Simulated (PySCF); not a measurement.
# C7H9Cl: runs on many settings, part 2 of 2

PySCF 2.14.0. Atoms count from 0.

## Step 5: NMR shieldings: PBE0/6-31++G**

What the job is given:

```
{"job": {"kind": "nmr", "xc": "PBE0", "basis": "6-31++G**", "pop": false}, "charge": 0, "multiplicity": 1}
C      2.266141    -0.550787     1.187306
C      1.242503    -1.093562     0.538181
C      0.021972    -0.393345     0.165074
C     -0.071714     1.044819     0.504677
C      0.484173     2.012595    -0.204601
Cl     1.375566     1.706377    -1.647078
C     -0.971872    -1.028940    -0.464159
C     -2.249524    -0.408300    -0.912097
H      3.145729    -1.121432     1.429249
H      2.263726     0.481536     1.494360
H      1.280142    -2.134766     0.244138
H     -0.619392     1.303909     1.401560
H      0.423715     3.059133     0.049099
H     -0.861934    -2.081663    -0.691118
H     -2.349170    -0.508778    -1.993116
H     -2.289723     0.646818    -0.654176
H     -3.097338    -0.921585    -0.457207
```

With the program's defaults for keys left out, this is: GIAO PBE0/6-31++G** NMR shielding, non-relativistic, gas phase.

The program printed:

```text
coarse grid: 14808 points
cycle   1  E = -731.8336817462  dE =  1.048e+00  |g| = 4.085e-01  |ddm| = 8.525e+00
cycle   2  E = -731.8260759266  dE =  7.606e-03  |g| = 4.527e-01  |ddm| = 9.005e+00
cycle   3  E = -731.8795515781  dE = -5.348e-02  |g| = 1.075e-01  |ddm| = 5.947e+00
cycle   4  E = -731.8823303415  dE = -2.779e-03  |g| = 3.375e-02  |ddm| = 5.470e-01
cycle   5  E = -731.8825999380  dE = -2.696e-04  |g| = 9.227e-03  |ddm| = 1.516e-01
cycle   6  E = -731.8826182867  dE = -1.835e-05  |g| = 4.076e-03  |ddm| = 5.994e-02
cycle   7  E = -731.8826225596  dE = -4.273e-06  |g| = 4.121e-04  |ddm| = 2.972e-02
final grid: 138552 points
cycle   8  E = -731.8110320861  dE = -4.711e-05  |g| = 8.023e-03  |ddm| = 3.800e-01
cycle   9  E = -731.8110301991  dE =  1.887e-06  |g| = 8.538e-03  |ddm| = 9.343e-02
cycle  10  E = -731.8110503102  dE = -2.011e-05  |g| = 1.070e-03  |ddm| = 7.951e-02
cycle  11  E = -731.8110505965  dE = -2.863e-07  |g| = 3.120e-04  |ddm| = 1.436e-02
cycle  12  E = -731.8110506190  dE = -2.245e-08  |g| = 1.041e-04  |ddm| = 1.625e-03
cycle  13  E = -731.8110506215  dE = -2.513e-09  |g| = 4.032e-05  |ddm| = 1.184e-03
cycle  14  E = -731.8110506219  dE = -4.038e-10  |g| = 9.275e-06  |ddm| = 3.858e-04
converged SCF energy = -731.8110506219

GIAO shielding tensors (ppm)
atom      isotropic    diamagn.    paramagn.     s11        s22        s33       span
  0 C       87.310     254.726    -167.416     -6.978     87.697    181.210    188.188
  1 C       64.690     263.524    -198.834    -36.615     74.021    156.665    193.280
  2 C       63.575     252.036    -188.461    -29.090     72.961    146.854    175.944
  3 C       72.225     280.253    -208.028    -30.528     87.276    159.926    190.454
  4 C       71.934     270.889    -198.954    -18.402     93.793    140.413    158.815
  5 Cl     781.602    1139.610    -358.009    555.194    840.202    949.409    394.215
  6 C       69.756     259.378    -189.622    -17.011     65.627    160.651    177.662
  7 C      180.321     245.306     -64.984    166.976    179.057    194.932     27.956
  8 H       26.553      28.263      -1.710     24.505     25.737     29.418      4.913
  9 H       26.449      32.315      -5.867     23.452     25.170     30.723      7.271
 10 H       25.149      29.489      -4.340     22.777     24.487     28.183      5.407
 11 H       25.098      34.071      -8.974     23.739     25.008     26.547      2.809
 12 H       25.202      30.993      -5.791     21.517     26.588     27.502      5.985
 13 H       25.770      30.451      -4.681     23.736     24.766     28.807      5.071
 14 H       30.020      29.623       0.398     26.446     27.582     36.032      9.586
 15 H       29.797      30.050      -0.253     24.934     31.351     33.106      8.172
 16 H       30.132      29.054       1.078     26.181     27.409     36.806     10.625
```

Wall time 47 s (1 thread of Arm Neoverse N1, shared host); peak memory 0.85 GiB.

Shifts follow as δ = σ(reference) − σ, with reference shieldings (ppm) from runs at the same level and on the same kind of geometry: 1H TMS 31.85, 13C TMS 198.5. The references are single molecules in the gas phase. Atoms listed in one row are averaged.

```csv
atoms,environment,σ (ppm),δ (ppm)
C2,fully substituted alkene carbon,63.6,134.9
C1,alkene CH,64.7,133.8
C6,alkene CH,69.8,128.7
C4,alkene CH bonded to Cl,71.9,126.5
C3,alkene CH,72.2,126.2
C0,terminal =CH2 carbon,87.3,111.2
C7,allylic methyl carbon,180.3,18.1
H11,hydrogen on an alkene CH,25.10,6.75
H10,hydrogen on an alkene CH,25.15,6.70
H12,hydrogen on an alkene CH bonded to Cl,25.20,6.65
H13,hydrogen on an alkene CH,25.77,6.08
H9,hydrogen on a terminal =CH2 carbon,26.45,5.40
H8,hydrogen on a terminal =CH2 carbon,26.55,5.30
"H14, H15, H16",hydrogen on an allylic methyl carbon,29.98,1.87
Cl5,chlorine bonded to C,782,–
```

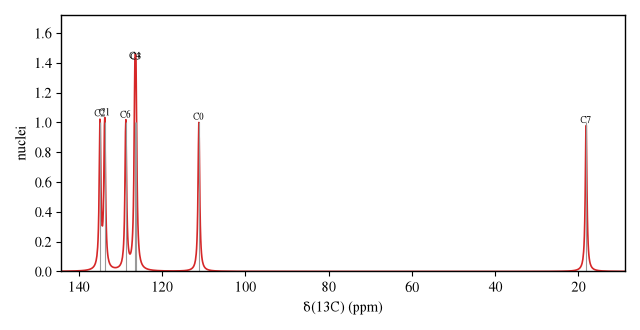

13C lines at the computed shifts, without couplings. Lines are broadened to a width of 0.47 ppm (Lorentzian).

## Step 6: Shielding tensors: HF/LANL2DZ

What the job is given:

```
{"job": {"kind": "nmr", "xc": "HF", "basis": "LANL2DZ", "pop": false, "scf": {"conv": 0.001, "max_cycle": 95}}, "charge": 0, "multiplicity": 1}
C      2.334125    -0.567311     1.222925
C      1.279778    -1.126369     0.554326
C      0.022631    -0.405145     0.170026
C     -0.073865     1.076164     0.519817
C      0.498698     2.072973    -0.210739
Cl     1.416833     1.757568    -1.696490
C     -1.001028    -1.059808    -0.478084
C     -2.317010    -0.420549    -0.939460
H      3.240101    -1.155075     1.472126
H      2.331638     0.495982     1.539191
H      1.318546    -2.198809     0.251462
H     -0.637974     1.343026     1.443607
H      0.436426     3.150907     0.050572
H     -0.887792    -2.144113    -0.711852
H     -2.419645    -0.524041    -2.052909
H     -2.358415     0.666223    -0.673801
H     -3.190258    -0.949233    -0.470923
```

With the program's defaults for keys left out, this is: GIAO HF/LANL2DZ NMR shielding, non-relativistic, gas phase.

The program printed:

```text
final grid: 138552 points
cycle   1  E = -284.6346401576  dE = -8.054e-01  |g| = 6.863e-01  |ddm| = 5.208e+00
cycle   2  E = -284.8247007817  dE = -1.901e-01  |g| = 2.937e-01  |ddm| = 1.661e+00
cycle   3  E = -284.8507697839  dE = -2.607e-02  |g| = 7.151e-02  |ddm| = 5.623e-01
cycle   4  E = -284.8535047714  dE = -2.735e-03  |g| = 3.358e-02  |ddm| = 1.734e-01
cycle   5  E = -284.8539170961  dE = -4.123e-04  |g| = 7.926e-03  |ddm| = 5.447e-02
converged SCF energy = -284.8539170961

GIAO shielding tensors (ppm)
atom      isotropic    diamagn.    paramagn.     s11        s22        s33       span
  0 C       73.583     259.147    -185.564    -49.028     85.318    184.458    233.486
  1 C       49.507     249.699    -200.193    -84.400     69.664    163.256    247.655
  2 C       53.459     244.522    -191.063    -73.983     78.040    156.319    230.302
  3 C       57.426     256.986    -199.560    -74.883     80.467    166.694    241.577
  4 C       52.251     252.118    -199.867    -70.873     85.003    142.625    213.498
  5 Cl         nan         nan         nan        nan        nan        nan        nan
  6 C       54.998     251.560    -196.562    -62.351     61.293    166.052    228.404
  7 C      181.191     248.726     -67.535    170.178    180.514    192.882     22.705
  8 H       26.668      29.185      -2.517     24.240     25.934     29.828      5.588
  9 H       26.989      32.050      -5.061     23.703     25.599     31.666      7.964
 10 H       25.425      29.702      -4.277     23.375     24.737     28.162      4.788
 11 H       25.452      30.818      -5.366     23.899     25.436     27.021      3.122
 12 H       25.586      29.900      -4.314     22.913     25.938     27.907      4.994
 13 H       26.045      31.355      -5.311     24.184     24.980     28.971      4.786
 14 H       30.703      29.732       0.971     27.006     28.153     36.950      9.944
 15 H       30.590      29.769       0.821     25.472     32.069     34.228      8.756
 16 H       30.837      29.630       1.207     26.898     27.964     37.649     10.751
```

It took 7.8 s on 1 thread of Arm Neoverse N1, shared host; peak memory 0.46 GiB.

It converged, yet the result is unsound: the shieldings of some atoms came out as not-a-number; all coordinates were scaled by 1.03; the SCF threshold of 0.001 Eh is far too loose; the basis LANL2DZ leaves the core to a potential or lacks core functions, which properties at the nuclei need.

## Step 7: Results

What follows sums up all 2 parts.

| quantity | value |
| --- | --- |
| largest coupling of the table (PBE0/pcSseg-1) | 1J(C,H) C4–H12, 191.6 Hz |
| 13C shifts against TMS (PBE0/6-31++G**) | 134.9, 133.8, 128.7, 126.5, 126.2, 111.2, 18.1 ppm |
| 1H shifts against TMS (PBE0/6-31++G**, means over atoms taken as alike) | 6.75, 6.70, 6.65, 6.08, 5.40, 5.30, 1.87 ppm |
| shieldings of Cl (PBE0/6-31++G**) | Cl5 781.6 ppm |
| property runs in this session | 5, of which 1 failed and 2 gave unsound results |

In words: Single values in the summary come from the first sound run of each kind (PBE0/pcSseg-1; PBE0/6-31++G**), which need not be the best level. In the run at PBE0/pcSseg-1, the largest coupling of the table is C4–H12, 191.6 Hz, of which the Fermi-contact term gives 190.7 Hz. Couplings across rotatable bonds belong to this one conformer; where others are populated, the observed values are averages. At PBE0/6-31++G**: Shielding is most anisotropic at Cl5 (span 394 ppm, paramagnetic term -358 ppm). Couplings from bases without tight functions are rough.
